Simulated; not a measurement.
**BrNO (nitrosyl bromide): MP2/STO-3G**

What is the vertical singlet–triplet gap of BrNO (nitrosyl bromide) at MP2/STO-3G? 

Program for the calculation: unnamed code.

**1. The system as given**

The species is BrNO (3 atoms), typed as a singlet with charge 0. As SMILES, `O=NBr`. The coordinates come from a PBE0-D4/def2-TZVP relaxation.

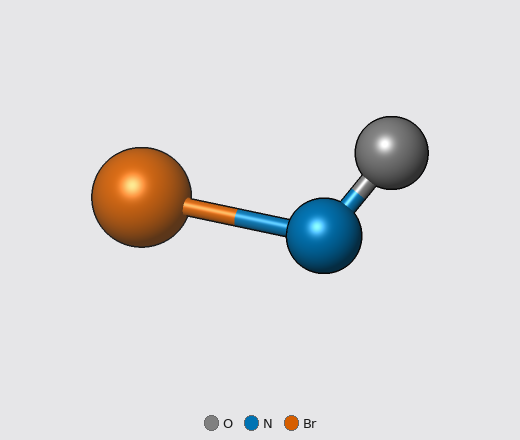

Viewed from a chosen angle; oxygen grey, nitrogen blue, bromine orange.

**2. A single-point energy at MP2/STO-3G**

run.yaml

```yaml
crystal:
  periodic: [false, false, false]
  atoms:
    - symbol: O
      position_ang: [0.941780, -0.646800, 0.448530]
    - symbol: N
      position_ang: [-0.044940, -0.636480, -0.092930]
    - symbol: Br
      position_ang: [-0.896840, 1.283280, -0.355590]
basis:
  gaussian: {orbitals: STO-3G}
correlation: {method: mp2, frozen_orbitals: {Br: 9, "N": 1, O: 1}}
accuracy: high
```

The run is started by

```sh
$ dft run run.yaml --threads 1 --pin off --max-ram 3480MiB --events-out events.jsonl --progress --plain --runs-dir runs
```

What it wrote:

```text
Warning: RAYON_NUM_THREADS=1 ignored (pool sized by the plan → 1); use --threads N
Functional definition: HF
  name "HF"
  exchange = exact_x
  correlation = 0
394 factors; integrals over basis functions are off by at most 4.4e-8 eV
mean field evaluation 1: about -72709.4901 eV, gradient 1.9e1 eV
mean field evaluation 2: about -72709.5989 eV, gradient 1.9e1 eV
mean field evaluation 4: about -72712.5937 eV, gradient 2.6e0 eV
mean field evaluation 8: about -72712.7034 eV, gradient 1.7e-1 eV
mean field -72712.70360071 eV, -2672.1425708852 hartree, gradient 2.8e-8 eV, S^2 0.000000; 0 other end points of the search recorded, 0 dependent functions left out; unrestricted orbitals would lower it
mean field evaluation 16: about -72712.5259 eV, gradient 1.7e1 eV
11 core orbitals not correlated: weight in the atoms' cores, before any rotation towards them, 1.000 or more for the frozen orbitals, at most 0.000 for the correlated occupied ones
reference -72712.70360071 eV, -2672.1425708852 hartree; 14, 14 occupied and 3, 3 virtual orbitals, 394 factors
second order -4.02268279 eV of doubles, -0.00000000 eV of singles
Total energy: -72716.72628350 eV, -2672.2904017512 hartree
```

It took 0.32 s on 1 thread of Intel Xeon Platinum 8375C at 2.90GHz (Ice Lake), shared host.

**3. The triplet**

input.yaml

```yaml
crystal:
  periodic: [false, false, false]
  atoms:
    - symbol: O
      position_ang: [0.941780, -0.646800, 0.448530]
    - symbol: "N"
      position_ang: [-0.044940, -0.636480, -0.092930]
    - symbol: Br
      position_ang: [-0.896840, 1.283280, -0.355590]
basis:
  gaussian:
    orbitals: STO-3G
correlation:
  method: mp2
  frozen_orbitals: {Br: 9, "N": 1, O: 1}
magnetization:
  spin_polarized: true
  initial_magnetization: 2
accuracy: high
```

The run is started by

```sh
$ dft run input.yaml --threads 1 --pin off --max-ram 3480MiB --events-out events.jsonl --progress --plain --runs-dir runs
```

What it wrote (excerpt; [...] marks lines left out):

```text
Warning: RAYON_NUM_THREADS=1 ignored (pool sized by the plan → 1); use --threads N
Functional definition: HF
  name "HF"
[...]
394 factors; integrals over basis functions are off by at most 4.4e-8 eV
[...]
mean field -72712.48708803 eV, -2672.1346141912 hartree, gradient 2.8e-8 eV, S^2 2.096491; 11 other end points of the search recorded, 0 dependent functions left out
11 core orbitals not correlated: weight in the atoms' cores, before any rotation towards them, 1.000 or more for the frozen orbitals, at most 0.000 for the correlated occupied ones
reference -72712.48708803 eV, -2672.1346141912 hartree; 15, 13 occupied and 2, 4 virtual orbitals, 394 factors
second order -2.56020168 eV of doubles, -0.00000000 eV of singles
Total energy: -72715.04728971 eV, -2672.2286998677 hartree
```

Run time: 2 s. Hardware: 1 thread of Intel Xeon Platinum 8375C at 2.90GHz (Ice Lake), shared host.

**4. What came out**

Level: MP2/STO-3G, 11 core orbitals frozen.

```
                                             quantity           value
                                singlet: total energy  -2672.29040 Eh
singlet: correlation energy (11 core orbitals frozen)      -147.8 mEh
                                triplet: total energy  -2672.22870 Eh
triplet: correlation energy (11 core orbitals frozen)       -94.1 mEh
                                        triplet: ⟨S²⟩           2.096
     vertical energy of the triplet above the singlet        1.679 eV
```

In words: At this shape the triplet lies 1.68 eV (162 kJ/mol) above the singlet. The restricted solution (singlet) is unstable to spin breaking: an unrestricted one lies lower.
